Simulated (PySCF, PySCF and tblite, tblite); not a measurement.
# diethyl ether (C4H10O): conformers and averaged spectra

Aim: find the conformers of diethyl ether (C4H10O) (`CCOCC`), weigh them, and average their properties.

Computed with tblite 0.8.0 (tight binding) and PySCF 2.14.0 (DFT, with response routines of our own); each step states its level. Atoms count from 0 throughout.

### 1 The starting structure

15 atoms, charge 0, multiplicity 1; geometry from: MMFF94s geometry.

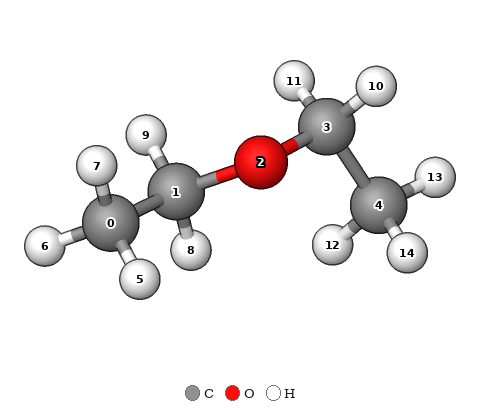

The starting geometry (carbon grey, oxygen red, hydrogen white), atoms numbered.

### 2 GFN2-xTB relaxation, conformer 1

The job: settings as JSON, then the geometry in Å.

```
{"job": {"xc": "GFN2-xTB", "basis": "xTB", "kind": "relax"}, "charge": 0, "multiplicity": 1}
C     -2.262900    -0.534400     0.315000
C     -0.960800    -0.134400    -0.337700
O     -0.131600     0.478100     0.666500
C      1.105000     0.960400     0.147800
C      2.111800    -0.176200     0.022100
H     -2.107000    -1.221700     1.146900
H     -2.932700    -1.008400    -0.414000
H     -2.770900     0.352900     0.732000
H     -0.456000    -1.035000    -0.720500
H     -1.145400     0.561000    -1.144700
H      1.485700     1.677000     0.879600
H      0.959700     1.479600    -0.790500
H      1.801500    -0.886400    -0.746100
H      3.100500     0.219100    -0.260300
H      2.198800    -0.723700     0.954500
```

On the command line:

```bash
> OMP_NUM_THREADS=1 python ens_run.py task.json out
```

The driver reads the study from task.json and runs its stages one after another.

What it wrote:

```text
step      E/eV     max force
  0    -482.13285    1.214
  1    -482.17903    0.263
  2    -482.18359    0.202
  3    -482.18774    0.175
  4    -482.19050    0.129
  5    -482.19187    0.072
  6    -482.19260    0.068
  7    -482.19320    0.061
  8    -482.19371    0.058
  9    -482.19408    0.046
 10    -482.19434    0.039
 11    -482.19434    0.039
 12    -482.19445    0.034
 13    -482.19470    0.030
 14    -482.19476    0.030
 15    -482.19491    0.022
 16    -482.19501    0.026
 17    -482.19513    0.031
 18    -482.19520    0.032
 19    -482.19527    0.030
 20    -482.19535    0.026
 21    -482.19545    0.027
 22    -482.19554    0.026
 23    -482.19560    0.021
 24    -482.19563    0.019
 25    -482.19566    0.020
 26    -482.19570    0.025
 27    -482.19576    0.028
 28    -482.19582    0.022
 29    -482.19589    0.019
 30    -482.19594    0.018
 31    -482.19599    0.024
 32    -482.19604    0.027
 33    -482.19609    0.021
 34    -482.19615    0.019
 35    -482.19620    0.023
 36    -482.19626    0.024
 37    -482.19633    0.025
 38    -482.19641    0.027
 39    -482.19652    0.029
 40    -482.19667    0.032
 41    -482.19683    0.033
 42    -482.19697    0.026
 43    -482.19710    0.026
 44    -482.19721    0.026
 45    -482.19731    0.025
 46    -482.19742    0.030
 47    -482.19753    0.029
 48    -482.19765    0.032
 49    -482.19780    0.027
 50    -482.19795    0.030
 51    -482.19810    0.028
 52    -482.19821    0.020
 53    -482.19828    0.017
 54    -482.19832    0.017
 55    -482.19838    0.019
 56    -482.19845    0.020
 57    -482.19850    0.016
 58    -482.19854    0.015
 59    -482.19859    0.022
 60    -482.19866    0.025
 61    -482.19879    0.034
 62    -482.19895    0.026
 63    -482.19910    0.034
 64    -482.19924    0.031
 65    -482.19943    0.030
 66    -482.19959    0.027
 67    -482.19968    0.016
 68    -482.19971    0.018
 69    -482.19974    0.014
 70    -482.19976    0.012
 71    -482.19979    0.008
 72    -482.19980    0.008
 73    -482.19980    0.006
 74    -482.19981    0.007
 75    -482.19981    0.005
 76    -482.19982    0.006
 77    -482.19983    0.008
 78    -482.19984    0.008
 79    -482.19985    0.010
 80    -482.19987    0.009
 81    -482.19989    0.011
 82    -482.19990    0.011
 83    -482.19992    0.011
 84    -482.19993    0.011
 85    -482.19995    0.010
 86    -482.19997    0.012
 87    -482.19999    0.011
 88    -482.20000    0.007
 89    -482.20001    0.005
 90    -482.20001    0.005
 91    -482.20001    0.004
```

Relaxing gained 0.067 eV and moved the atoms by 0.16 Å on average (rms).

**GFN2-xTB relaxation, conformer 2**

The job: settings as JSON, then the geometry in Å.

```
{"job": {"xc": "GFN2-xTB", "basis": "xTB", "kind": "relax"}, "charge": 0, "multiplicity": 1}
C      2.356500     0.112200     0.429500
C      1.180500     0.281700    -0.538400
O     -0.002300    -0.107600     0.148600
C     -1.155300     0.029800    -0.705800
C     -2.380200    -0.401700     0.097200
H      2.197600     0.735100     1.318100
H      3.290900     0.400800    -0.050900
H      2.428800    -0.917300     0.778100
H      1.116800     1.318300    -0.850300
H      1.331000    -0.362000    -1.402100
H     -1.041100    -0.621200    -1.579200
H     -1.265200     1.059800    -1.020700
H     -2.282900    -1.432800     0.445200
H     -2.493600     0.222800     0.979400
H     -3.285900    -0.309800    -0.518800
```

What it wrote:

```text
step      E/eV     max force
  0    -482.14252    1.391
  1    -482.19054    0.222
  2    -482.19367    0.112
  3    -482.19535    0.081
  4    -482.19659    0.076
  5    -482.19706    0.044
  6    -482.19725    0.028
  7    -482.19725    0.028
  8    -482.19731    0.025
  9    -482.19750    0.028
 10    -482.19757    0.028
 11    -482.19769    0.021
 12    -482.19776    0.017
 13    -482.19782    0.017
 14    -482.19786    0.018
 15    -482.19789    0.016
 16    -482.19792    0.014
 17    -482.19795    0.012
 18    -482.19798    0.018
 19    -482.19801    0.021
 20    -482.19804    0.016
 21    -482.19807    0.015
 22    -482.19810    0.016
 23    -482.19812    0.014
 24    -482.19815    0.014
 25    -482.19817    0.013
 26    -482.19821    0.015
 27    -482.19824    0.017
 28    -482.19826    0.013
 29    -482.19827    0.007
 30    -482.19828    0.005
 31    -482.19828    0.005
 32    -482.19828    0.004
```

Relaxing gained 0.056 eV and moved the atoms by 0.02 Å on average (rms).

GFN2-xTB relaxation, conformer 3:

The job: settings as JSON, then the geometry in Å.

```
{"job": {"xc": "GFN2-xTB", "basis": "xTB", "kind": "relax"}, "charge": 0, "multiplicity": 1}
C      2.101400    -0.045000    -0.648900
C      0.959200     0.668700     0.072300
O      0.102600    -0.284300     0.703200
C     -0.922700    -0.786000    -0.168200
C     -2.125600     0.131700    -0.176500
H      2.617000    -0.722100     0.025600
H      2.807300     0.686300    -1.052900
H      1.720000    -0.643400    -1.472000
H      1.395100     1.274500     0.883900
H      0.413200     1.333300    -0.584800
H     -1.232400    -1.762900     0.248600
H     -0.543500    -0.975000    -1.168400
H     -2.940400    -0.300200    -0.765200
H     -2.483900     0.317000     0.829700
H     -1.871700     1.115600    -0.610300
```

What it wrote:

```text
step      E/eV     max force
  0    -482.12832    1.105
  1    -482.16443    0.235
  2    -482.16848    0.216
  3    -482.17620    0.168
  4    -482.17871    0.147
  5    -482.18039    0.077
  6    -482.18112    0.068
  7    -482.18173    0.059
  8    -482.18212    0.051
  9    -482.18251    0.055
 10    -482.18290    0.063
 11    -482.18334    0.050
 12    -482.18381    0.061
 13    -482.18426    0.058
 14    -482.18459    0.049
 15    -482.18478    0.030
 16    -482.18478    0.030
 17    -482.18485    0.027
 18    -482.18499    0.026
 19    -482.18504    0.024
 20    -482.18510    0.015
 21    -482.18514    0.019
 22    -482.18520    0.016
 23    -482.18523    0.015
 24    -482.18526    0.016
 25    -482.18529    0.015
 26    -482.18533    0.018
 27    -482.18537    0.016
 28    -482.18541    0.019
 29    -482.18544    0.020
 30    -482.18549    0.020
 31    -482.18555    0.022
 32    -482.18561    0.024
 33    -482.18568    0.022
 34    -482.18575    0.025
 35    -482.18583    0.029
 36    -482.18590    0.025
 37    -482.18596    0.019
 38    -482.18601    0.020
 39    -482.18608    0.021
 40    -482.18617    0.025
 41    -482.18629    0.027
 42    -482.18642    0.035
 43    -482.18658    0.050
 44    -482.18678    0.055
 45    -482.18700    0.047
 46    -482.18718    0.029
 47    -482.18728    0.023
 48    -482.18735    0.025
 49    -482.18744    0.037
 50    -482.18756    0.043
 51    -482.18768    0.033
 52    -482.18777    0.025
 53    -482.18784    0.024
 54    -482.18792    0.024
 55    -482.18801    0.029
 56    -482.18809    0.021
 57    -482.18813    0.015
 58    -482.18815    0.013
 59    -482.18816    0.010
 60    -482.18818    0.009
 61    -482.18819    0.009
 62    -482.18820    0.012
 63    -482.18822    0.014
 64    -482.18827    0.019
 65    -482.18834    0.023
 66    -482.18843    0.026
 67    -482.18855    0.028
 68    -482.18868    0.035
 69    -482.18890    0.045
 70    -482.18912    0.038
 71    -482.18923    0.020
 72    -482.18928    0.020
 73    -482.18930    0.015
 74    -482.18934    0.013
 75    -482.18938    0.020
 76    -482.18942    0.016
 77    -482.18945    0.014
 78    -482.18948    0.013
 79    -482.18951    0.011
 80    -482.18953    0.010
 81    -482.18954    0.009
 82    -482.18953    0.023
 83    -482.18956    0.009
 84    -482.18957    0.009
 85    -482.18961    0.010
 86    -482.18963    0.017
 87    -482.18966    0.020
 88    -482.18972    0.016
 89    -482.18977    0.026
 90    -482.18988    0.031
 91    -482.18967    0.053
 92    -482.18994    0.013
 93    -482.18995    0.013
 94    -482.18998    0.006
 95    -482.18999    0.007
 96    -482.19000    0.006
 97    -482.19001    0.004
 98    -482.19001    0.004
```

The energy fell by 0.062 eV, and the atoms moved 0.40 Å (root mean square).

### 3 DFT optimisation, start 1: PBE0-D3(BJ)/def2-SVP

The job: settings as JSON, then the geometry in Å.

```
{"job": {"kind": "geom", "xc": "PBE0", "basis": "def2-SVP", "d3": "d3bj", "grid": 1, "maxiter": 40}, "charge": 0, "multiplicity": 1}
C     -2.304986    -0.478022     0.313519
C     -0.923862    -0.234819    -0.274802
O     -0.146007     0.447493     0.685303
C      0.716986     1.429326     0.164090
C      1.910249     0.869572    -0.609924
H     -2.218417    -1.069286     1.220637
H     -2.926705    -1.008116    -0.402653
H     -2.773444     0.469682     0.563893
H     -0.457654    -1.195067    -0.540559
H     -1.000389     0.372596    -1.191272
H      1.072501     1.977005     1.041172
H      0.151855     2.123405    -0.478749
H      1.592023     0.405702    -1.540518
H      2.600065     1.675645    -0.844616
H      2.426289     0.127177    -0.006154
```

What it wrote:

```text
step      E/eV     max force
  0     -6346.08918   0.8785
  1     -6346.13738   0.2154
  2     -6346.14597   0.2603
  3     -6346.14822   0.1613
  4     -6346.15657   0.1823
  5     -6346.16000   0.1053
  6     -6346.16123   0.1614
  7     -6346.16221   0.1143
  8     -6346.16353   0.1108
  9     -6346.16452   0.0505
 10     -6346.16429   0.0891
 11     -6346.16506   0.0356
 12     -6346.16531   0.0285
 13     -6346.16554   0.0217
```

Wall time 67 s (1 thread of Arm Neoverse V2, shared host); peak memory 0.49 GiB.

Relaxing gained 0.076 eV and moved the atoms by 0.37 Å on average (rms).

### 4 DFT optimisation, start 2: PBE0-D3(BJ)/def2-SVP

The job: settings as JSON, then the geometry in Å.

```
{"job": {"kind": "geom", "xc": "PBE0", "basis": "def2-SVP", "d3": "d3bj", "grid": 1, "maxiter": 40}, "charge": 0, "multiplicity": 1}
C      2.339237     0.109296     0.445155
C      1.182477     0.274940    -0.526871
O     -0.010194    -0.096260     0.122108
C     -0.998386    -0.580952    -0.755333
C     -2.365778    -0.295714    -0.156205
H      2.178941     0.736605     1.317467
H      3.271855     0.392310    -0.034994
H      2.401946    -0.925133     0.771038
H      1.114599     1.322000    -0.866675
H      1.336476    -0.355927    -1.418286
H     -0.864749    -1.664862    -0.908530
H     -0.900885    -0.090283    -1.738205
H     -2.455101    -0.786146     0.808951
H     -2.488162     0.773986    -0.012100
H     -3.145632    -0.660814    -0.818619
```

What it wrote:

```text
step      E/eV     max force
  0     -6346.08567   0.8575
  1     -6346.14231   0.2655
  2     -6346.16260   0.3590
  3     -6346.17050   0.5047
  4     -6346.15794   0.6096
  5     -6346.18998   0.2842
  6     -6346.19577   0.3618
  7     -6346.19552   0.4106
  8     -6346.20019   0.2530
  9     -6346.19266   0.4521
 10     -6346.20621   0.1208
 11     -6346.20863   0.1472
 12     -6346.20981   0.1209
 13     -6346.21142   0.0733
 14     -6346.21066   0.2055
 15     -6346.21292   0.0487
 16     -6346.21315   0.0462
 17     -6346.21330   0.0424
 18     -6346.21341   0.0366
 19     -6346.21348   0.0135
```

It took 96 s on 1 thread of Arm Neoverse V2, shared host; peak memory 0.49 GiB.

Gain 0.128 eV; displacement 0.45 Å root mean square.

### 5 DFT optimisation, start 3: PBE0-D3(BJ)/def2-SVP

The job: settings as JSON, then the geometry in Å.

```
{"job": {"kind": "geom", "xc": "PBE0", "basis": "def2-SVP", "d3": "d3bj", "grid": 1, "maxiter": 40}, "charge": 0, "multiplicity": 1}
C      1.900109     0.070038    -0.792548
C      0.972269     0.630935     0.284487
O      0.109934    -0.325066     0.864196
C     -0.888226    -0.870077     0.027359
C     -1.969261     0.124775    -0.393443
H      2.405910    -0.817480    -0.420103
H      2.644018     0.818558    -1.051465
H      1.349774    -0.191861    -1.693206
H      1.567877     0.991808     1.127401
H      0.401641     1.478140    -0.119722
H     -1.336917    -1.660762     0.634765
H     -0.441658    -1.333247    -0.862888
H     -2.782102    -0.410609    -0.876578
H     -2.357202     0.641784     0.480799
H     -1.580579     0.861054    -1.093035
```

What it wrote:

```text
step      E/eV     max force
  0     -6346.07071   0.8675
  1     -6346.10646   0.1941
  2     -6346.10696   0.0541
  3     -6346.10890   0.0401
  4     -6346.10853   0.1952
  5     -6346.11015   0.0401
  6     -6346.11084   0.0374
  7     -6346.11201   0.1044
  8     -6346.11377   0.1035
  9     -6346.11210   0.3469
 10     -6346.11599   0.0479
 11     -6346.11800   0.0703
 12     -6346.11932   0.1093
 13     -6346.12079   0.0407
 14     -6346.12154   0.0816
 15     -6346.12195   0.0455
 16     -6346.12206   0.0228
```

Run time: 81 s. Hardware: 1 thread of Arm Neoverse V2, shared host; peak memory 0.49 GiB.

Gain 0.051 eV; displacement 0.40 Å root mean square.

### 6 Shieldings, conformer 1: WP04/pcSseg-1 in chloroform

The job: settings as JSON, then the geometry in Å.

```
{"job": {"xc": "WP04", "basis": "pcSseg-1", "solvent": "chloroform", "kind": "nmr", "pop": true}, "charge": 0, "multiplicity": 1}
C     -2.223614    -0.619603     0.350930
C     -1.072034     0.049339    -0.360773
O     -0.292838     0.725556     0.585430
C      0.740880     1.509387     0.057543
C      1.922127     0.709086    -0.463274
H     -1.848175    -1.331954     1.100620
H     -2.859526    -1.165636    -0.361576
H     -2.840048     0.127899     0.871711
H     -0.475696    -0.708811    -0.908138
H     -1.450049     0.762892    -1.124264
H      1.071391     2.163883     0.879776
H      0.348836     2.171556    -0.743288
H      1.656854     0.095315    -1.338039
H      2.735334     1.384700    -0.768100
H      2.305061     0.038683     0.320809
```

What it wrote:

```text
coarse grid: 11632 points
cycle   1  E = -239.1427844579  dE =  2.608e-01  |g| = 9.062e-01  |ddm| = 3.195e+00
cycle   2  E = -238.9307718186  dE =  2.120e-01  |g| = 1.371e+00  |ddm| = 1.948e+00
cycle   3  E = -239.3002962566  dE = -3.695e-01  |g| = 1.711e-01  |ddm| = 1.441e+00
cycle   4  E = -239.3054099918  dE = -5.114e-03  |g| = 5.493e-02  |ddm| = 1.321e-01
cycle   5  E = -239.3061183364  dE = -7.083e-04  |g| = 6.176e-03  |ddm| = 3.969e-02
cycle   6  E = -239.3061259964  dE = -7.660e-06  |g| = 1.162e-03  |ddm| = 4.784e-03
final grid: 109760 points
cycle   7  E = -239.3664836752  dE = -4.480e-05  |g| = 1.109e-02  |ddm| = 2.378e-02
cycle   8  E = -239.3664545950  dE =  2.908e-05  |g| = 1.673e-02  |ddm| = 1.598e-02
cycle   9  E = -239.3665085788  dE = -5.398e-05  |g| = 1.635e-03  |ddm| = 9.914e-03
cycle  10  E = -239.3665091224  dE = -5.436e-07  |g| = 1.311e-04  |ddm| = 1.351e-03
cycle  11  E = -239.3665091261  dE = -3.675e-09  |g| = 3.645e-05  |ddm| = 1.094e-04
cycle  12  E = -239.3665091263  dE = -2.311e-10  |g| = 1.726e-05  |ddm| = 3.424e-05
converged SCF energy = -239.3665091263

GIAO shielding tensors (ppm)
atom      isotropic    diamagn.    paramagn.     s11        s22        s33       span
  0 C      153.796     247.534     -93.738    139.978    150.784    170.625     30.648
  1 C      105.645     248.155    -142.510     71.886     93.810    151.237     79.351
  2 O      272.086     403.167    -131.081    238.204    273.500    304.554     66.350
  3 C      103.460     244.146    -140.686     72.060     85.545    152.775     80.715
  4 C      156.488     249.806     -93.318    138.909    159.433    171.121     32.212
  5 H       30.332      30.905      -0.573     26.773     28.862     35.361      8.588
  6 H       30.533      28.000       2.533     27.052     27.907     36.640      9.588
  7 H       30.301      28.899       1.402     26.875     28.593     35.435      8.560
  8 H       28.005      34.140      -6.136     23.085     29.266     31.663      8.578
  9 H       28.686      31.563      -2.877     25.071     28.195     32.793      7.721
 10 H       27.928      29.196      -1.268     23.020     27.778     32.985      9.965
 11 H       28.329      30.219      -1.890     23.864     28.467     32.655      8.791
 12 H       29.971      32.142      -2.171     25.902     29.875     34.135      8.233
 13 H       30.745      27.667       3.078     27.366     27.962     36.907      9.541
 14 H       30.542      31.341      -0.800     27.279     28.615     35.731      8.452
```

It took 13 s on 1 thread of Arm Neoverse V2, shared host; peak memory 0.77 GiB.

Key values: HOMO -8.42 eV, LUMO 0.18 eV; dipole 1.61 D.

### 7 Single-point energy, conformer 1: PBE0/def2-TZVP in chloroform

The job, as its differences from that of step 6:

```diff
@@ -1,2 +1,2 @@
-{"job": {"xc": "WP04", "basis": "pcSseg-1", "solvent": "chloroform", "kind": "nmr", "pop": true}, "charge": 0, "multiplicity": 1}
+{"job": {"xc": "PBE0", "basis": "def2-TZVP", "solvent": "chloroform", "kind": "sp"}, "charge": 0, "multiplicity": 1}
 C     -2.223614    -0.619603     0.350930
```

What it wrote:

```text
coarse grid: 11632 points
cycle   1  E = -233.4111443850  dE =  3.202e-01  |g| = 5.833e-01  |ddm| = 2.502e+00
cycle   2  E = -233.3531477474  dE =  5.800e-02  |g| = 8.199e-01  |ddm| = 1.370e+00
cycle   3  E = -233.4783456690  dE = -1.252e-01  |g| = 9.003e-02  |ddm| = 9.659e-01
cycle   4  E = -233.4796882427  dE = -1.343e-03  |g| = 3.356e-02  |ddm| = 6.704e-02
cycle   5  E = -233.4799358802  dE = -2.476e-04  |g| = 3.760e-03  |ddm| = 2.250e-02
cycle   6  E = -233.4799385899  dE = -2.710e-06  |g| = 5.700e-04  |ddm| = 3.296e-03
final grid: 109760 points
cycle   7  E = -233.4699854969  dE = -5.810e-05  |g| = 1.106e-02  |ddm| = 5.255e-02
cycle   8  E = -233.4699665512  dE =  1.895e-05  |g| = 1.515e-02  |ddm| = 1.404e-02
cycle   9  E = -233.4700087807  dE = -4.223e-05  |g| = 1.451e-03  |ddm| = 8.801e-03
cycle  10  E = -233.4700092003  dE = -4.196e-07  |g| = 1.888e-04  |ddm| = 1.473e-03
cycle  11  E = -233.4700092086  dE = -8.395e-09  |g| = 2.974e-05  |ddm| = 1.982e-04
cycle  12  E = -233.4700092088  dE = -1.709e-10  |g| = 1.152e-05  |ddm| = 3.197e-05
converged SCF energy = -233.4700092088
```

Wall time 11 s (1 thread of Arm Neoverse V2, shared host); peak memory 0.87 GiB.

This run: HOMO -7.30 eV, LUMO 1.47 eV; dipole 1.43 D.

[end of part 1 of 4]
